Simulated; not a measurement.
System: WS₂, space group R3m (No. 160) (cell built by us, not taken from a database).

Input file:
```
crystal:
  lattice:
    - [1.5858866975, 0.9156121117, 6.2374697059]
    - [-1.5858866975, 0.9156121117, 6.2374697059]
    - [0.0, -1.8312242234, 6.2374697059]
  atoms:
    - { symbol: W, position: [-1.15688e-05, -1.15688e-05, -1.15688e-05] }
    - { symbol: S, position: [0.4167981694, 0.4167981694, 0.4167981694] }
    - { symbol: S, position: [0.2498800661, 0.2498800661, 0.2498800661] }
kpoints:
  mp_grid: { grid: [8, 8, 8] }
hamiltonian:
  xc: r2scan
scf:
  occupations: { method: fixed }
dielectric: {}
```

Run as:
```bash
dft run input.yaml --threads 4 --pin off --max-ram 7372MiB --backend cpu --events-out ev --progress --plain --runs-dir out
```

Calculation: Born effective charges by linear response at the zone centre, in units of the proton charge, Cartesian axes of the given cell; DFT, r2SCAN, plane waves, PAW. Level: r2SCAN, no spin polarisation.

periodic directions 3; potentials PAW; wave cutoff 500 eV; k mesh 8×8×8.

What does the calculation give for the mean Born effective charge of each atom? The cases: W; S 1; S 2.

The largest in size is that of W, −0.37 e, and the charges add up to 0.00 e. The diagonal components of each atom differ by at most 0.06 e.

```tsv
atom	mean Born effective charge (e)	Born charge xx (e)	Born charge zz (e)
W	-0.375	-0.395	-0.334
S 1	0.173	0.191	0.136
S 2	0.202	0.204	0.197
```

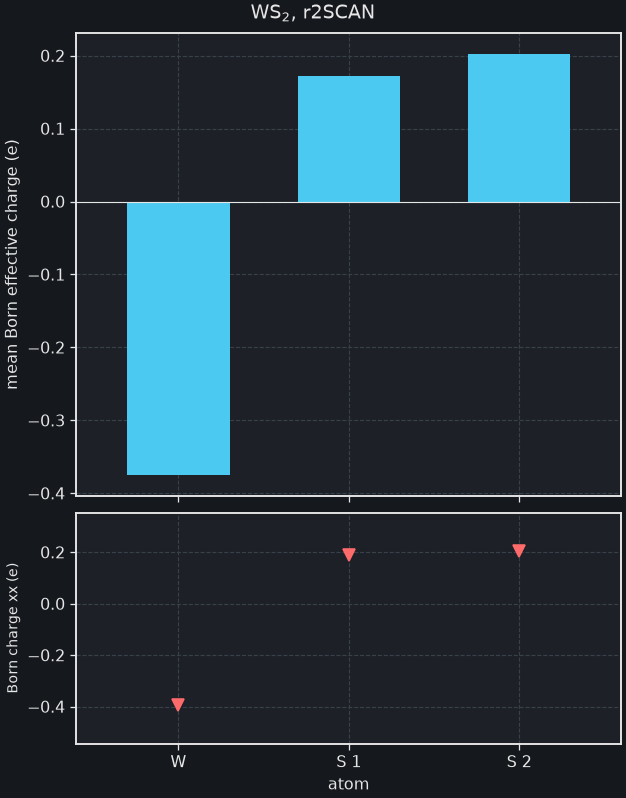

Cost: the run behind this (3 atoms in its input) took 2.5 min on 4 threads of Intel Xeon 6975P-C (Granite Rapids), with a peak memory of 2.3 GiB. The host was shared, so the time is rough. The program was a development build.
